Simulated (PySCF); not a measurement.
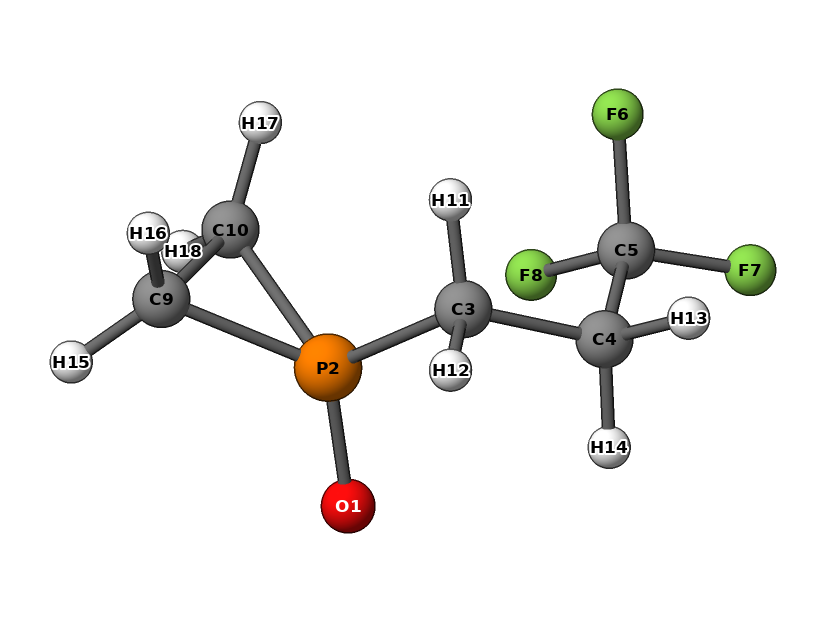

The questions are on ESP-fitted charges. The geometry was computed by an optimisation with GFN2-xTB. No frequency run is at hand to confirm it as a minimum. Properties computed with PBE0/pcSseg-1, gas phase (PySCF 2.14.0).

Question: Which atom carries the highest charge (most positive or least negative)?

Answer: P2 (0.70 e).

Question: And the lowest?

Answer: C9 (−0.57 e).

Give the ESP-fitted charges atom by atom.

| atom | value (e) |
| --- | --- |
| O1 | −0.56 |
| P2 | 0.70 |
| C3 | −0.31 |
| C4 | −0.23 |
| C5 | 0.58 |
| F6 | −0.21 |
| F7 | −0.20 |
| F8 | −0.22 |
| C9 | −0.57 |
| C10 | −0.16 |
| H11 | 0.14 |
| H12 | 0.14 |
| H13 | 0.12 |
| H14 | 0.15 |
| H15 | 0.21 |
| H16 | 0.18 |
| H17 | 0.09 |
| H18 | 0.12 |

The geometry is semi-empirical. Around P such bond lengths and angles can be off by a tenth of an ångström or more and by several degrees, and values that hang on the shape move with them.

Run time: the PBE0/pcSseg-1 NMR shielding run behind this (18 atoms in its input) took 1.8 min of wall time on one thread (processor not recorded).
